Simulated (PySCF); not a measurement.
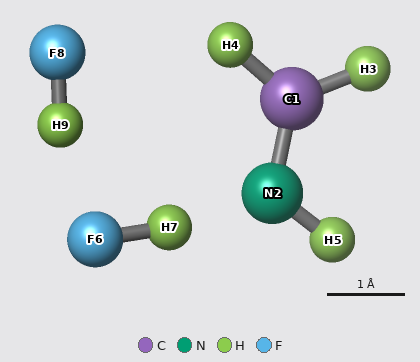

*The input geometry (ball-and-stick view, seen at a tilt; atoms are numbered from 1 in the order of the input).*

Bond lengths as drawn: C–H 1.10 Å, C–N 1.27 Å, F–H 0.95 to 1.01 Å and H–N 1.02 Å.

# Run report: CH5F2N, excited-state calculation

System: CH5F2N.
Method: TDDFT CAM-B3LYP/def2-SVPD, vertical, gas phase, core orbitals frozen in the response (PySCF 2.14.0).

The geometry comes from this level: PBE0-D3(BJ)/def2-SVPD.

Output:
```
coarse grid: 7424 points
cycle   1  E = -295.1527752029  dE = -2.816e-02  |g| = 6.570e-01  |ddm| = 3.485e+00
cycle   2  E = -295.1319130423  dE =  2.086e-02  |g| = 8.037e-01  |ddm| = 1.029e+00
cycle   3  E = -295.2312893424  dE = -9.938e-02  |g| = 3.076e-02  |ddm| = 4.858e-01
cycle   4  E = -295.2314618572  dE = -1.725e-04  |g| = 1.226e-02  |ddm| = 5.133e-02
cycle   5  E = -295.2314798934  dE = -1.804e-05  |g| = 8.449e-03  |ddm| = 1.799e-02
cycle   6  E = -295.2314940800  dE = -1.419e-05  |g| = 1.085e-03  |ddm| = 7.097e-03
cycle   7  E = -295.2314942940  dE = -2.141e-07  |g| = 7.029e-04  |ddm| = 1.698e-03
final grid: 72272 points
cycle   8  E = -295.2639340054  dE = -3.541e-05  |g| = 4.558e-03  |ddm| = 4.572e-02
cycle   9  E = -295.2639318597  dE =  2.146e-06  |g| = 5.946e-03  |ddm| = 7.738e-03
cycle  10  E = -295.2639379050  dE = -6.045e-06  |g| = 4.327e-04  |ddm| = 3.966e-03
cycle  11  E = -295.2639379412  dE = -3.616e-08  |g| = 2.371e-04  |ddm| = 6.835e-04
cycle  12  E = -295.2639379535  dE = -1.234e-08  |g| = 7.339e-05  |ddm| = 2.913e-04
cycle  13  E = -295.2639379546  dE = -1.028e-09  |g| = 1.398e-05  |ddm| = 7.494e-05
cycle  14  E = -295.2639379546  dE = -5.110e-11  |g| = 1.847e-06  |ddm| = 1.841e-05
converged SCF energy = -295.2639379546

Static polarisability (au): isotropic 32.557, principal 23.456 35.138 39.076

Singlet excitations
state   eV       nm        f      main configurations
  1   5.7256    216.5   0.00063   H->L 0.97
  2   8.5501    145.0   0.00932   H->L+1 0.91
  3   8.7103    142.3   0.03440   H-2->L 0.52, H-1->L 0.32
  4   8.7190    142.2   0.05128   H-1->L 0.45, H-2->L 0.34, H-3->L 0.13
  5   8.9152    139.1   0.12584   H-3->L 0.75, H-1->L 0.19
  6   8.9600    138.4   0.00104   H-4->L 0.85, H-6->L 0.09

Triplet excitations (Tamm-Dancoff, eV): 5.0198 5.2092

== part 1 alone, relaxed ==
coarse grid: 4008 points
cycle   1  E = -94.4738669946  dE =  6.160e-02  |g| = 3.229e-01  |ddm| = 2.801e+00
cycle   2  E = -94.4542393423  dE =  1.963e-02  |g| = 4.656e-01  |ddm| = 1.320e+00
cycle   3  E = -94.5009799294  dE = -4.674e-02  |g| = 2.403e-02  |ddm| = 6.999e-01
cycle   4  E = -94.5011257822  dE = -1.459e-04  |g| = 1.150e-02  |ddm| = 4.227e-02
cycle   5  E = -94.5011577544  dE = -3.197e-05  |g| = 3.194e-03  |ddm| = 1.990e-02
cycle   6  E = -94.5011606792  dE = -2.925e-06  |g| = 7.979e-04  |ddm| = 4.685e-03
final grid: 38320 points
cycle   7  E = -94.5150153093  dE = -7.599e-06  |g| = 2.028e-03  |ddm| = 2.217e-02
cycle   8  E = -94.5150155337  dE = -2.244e-07  |g| = 1.908e-03  |ddm| = 7.506e-03
cycle   9  E = -94.5150163400  dE = -8.063e-07  |g| = 3.562e-04  |ddm| = 3.512e-03
cycle  10  E = -94.5150163673  dE = -2.724e-08  |g| = 9.239e-05  |ddm| = 5.270e-04
cycle  11  E = -94.5150163694  dE = -2.132e-09  |g| = 8.161e-06  |ddm| = 1.323e-04
cycle  12  E = -94.5150163694  dE = -2.962e-11  |g| = 1.565e-06  |ddm| = 3.870e-05
converged SCF energy = -94.5150163694

Static polarisability (au): isotropic 21.860, principal 15.920 21.125 28.534

Singlet excitations
state   eV       nm        f      main configurations
  1   5.0969    243.3   0.00220   H->L 0.99
  2   7.3561    168.5   0.00341   H->L+1 0.89, H->L+2 0.10
  3   8.4197    147.3   0.07267   H->L+2 0.88, H->L+1 0.09
  4   8.7838    141.2   0.23979   H-1->L 0.91
  5   9.0418    137.1   0.04740   H-1->L+1 0.89, H-1->L+2 0.08
  6   9.3595    132.5   0.00028   H-2->L 0.96

Triplet excitations (Tamm-Dancoff, eV): 4.2146 5.0910

== part 2 alone, relaxed ==
coarse grid: 1712 points
cycle   1  E = -100.3097119667  dE = -7.938e-02  |g| = 4.323e-01  |ddm| = 9.646e-01
cycle   2  E = -100.3005698414  dE =  9.142e-03  |g| = 5.296e-01  |ddm| = 5.321e-01
cycle   3  E = -100.3430430278  dE = -4.247e-02  |g| = 2.562e-02  |ddm| = 2.652e-01
cycle   4  E = -100.3431332505  dE = -9.022e-05  |g| = 2.784e-03  |ddm| = 1.656e-02
cycle   5  E = -100.3431346852  dE = -1.435e-06  |g| = 2.940e-04  |ddm| = 3.465e-03
final grid: 16976 points
cycle   6  E = -100.3516268375  dE = -9.852e-06  |g| = 1.598e-03  |ddm| = 6.444e-03
cycle   7  E = -100.3516268296  dE =  7.941e-09  |g| = 1.789e-03  |ddm| = 1.549e-03
cycle   8  E = -100.3516273098  dE = -4.802e-07  |g| = 9.957e-05  |ddm| = 9.336e-04
cycle   9  E = -100.3516273133  dE = -3.534e-09  |g| = 1.567e-05  |ddm| = 9.390e-05
cycle  10  E = -100.3516273134  dE = -1.017e-10  |g| = 2.703e-06  |ddm| = 2.017e-05
converged SCF energy = -100.3516273134

Static polarisability (au): isotropic 5.534, principal 5.071 5.071 6.459

Singlet excitations
state   eV       nm        f      main configurations
  1  10.1168    122.6   0.03175   H->L 0.85, H-1->L 0.13
  2  10.1168    122.6   0.03175   H-1->L 0.85, H->L 0.13
  3  13.9705     88.7   0.13326   H-2->L 0.81, H->L+3 0.08, H-1->L+2 0.08
  4  14.0456     88.3   0.00000   H->L+2 0.49, H-1->L+3 0.49
  5  14.1217     87.8   0.00000   H-1->L+2 0.34, H->L+3 0.34, H-1->L+3 0.16
  6  14.1218     87.8   0.00000   H-1->L+3 0.34, H->L+2 0.34, H-1->L+2 0.16

Triplet excitations (Tamm-Dancoff, eV): 9.6060 9.6060
```

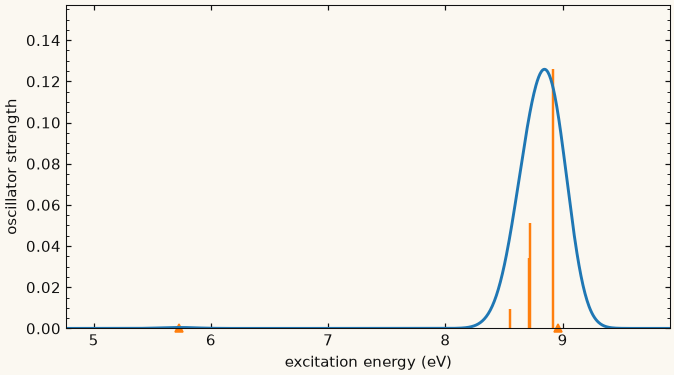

*Computed excitations as sticks (degenerate states added up, dark ones marked on the axis), with a Gaussian envelope of 0.35 eV full width at half maximum, scaled to the tallest.*

Of the 6 states the lowest lies at 5.73 eV (f = 0.001); the strongest line is at 8.92 eV, or 139 nm (f = 0.126).

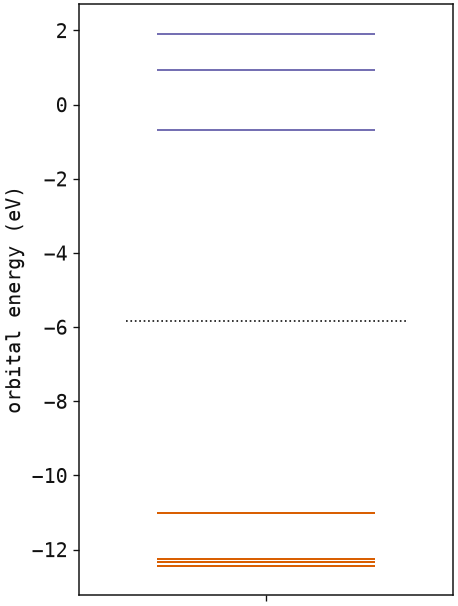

*Orbital energies near the frontier; the dotted line parts filled from empty levels, and levels within 0.02 eV of each other stand side by side.*

Highest filled −11.01 eV, lowest empty −0.68 eV, 10.33 eV apart.

The run was set up as follows.

Input file:
```
{"job": {"kind": "uv", "xc": "CAM-B3LYP", "basis": "def2-SVPD", "nstates": 6, "ntriplets": 2}, "charge": 0, "multiplicity": 1, "parts": [{"atoms": "0-4", "charge": 0, "multiplicity": 1}, {"atoms": "5-6", "charge": 0, "multiplicity": 1}, {"atoms": "7-8", "charge": 0, "multiplicity": 1}]}
C     -0.432322     0.073155    -0.365685
N      0.145754    -0.348165     0.680432
H     -0.447405    -0.496200    -1.304855
H     -0.938287     1.046524    -0.327833
H      0.597657    -1.256964     0.588307
F      0.018330     1.134800     2.653191
H      0.121185     0.467941     1.897794
F     -1.369701     2.684987     1.261859
H     -0.864633     2.201394     1.903481
```

The first line tells a small driver script what to run in PySCF; the rest is the geometry in Å.

Command:
```bash
OMP_NUM_THREADS=1 python <driver script> task.json out
```

Summary:

- outcome: converged
- total energy: −295.263938 hartree
- HOMO: −11.01 eV
- LUMO: −0.68 eV
- dipole moment: 5.76 D
- mean polarisability: 32.56 a.u.
- lowest singlet excitation: 5.73 eV
- hardware: 1 CPU thread, shared host
- wall time: 12 s
- peak memory: 0.57 GiB

Hardware: one thread of Arm Neoverse V1. The machine was shared with other jobs.
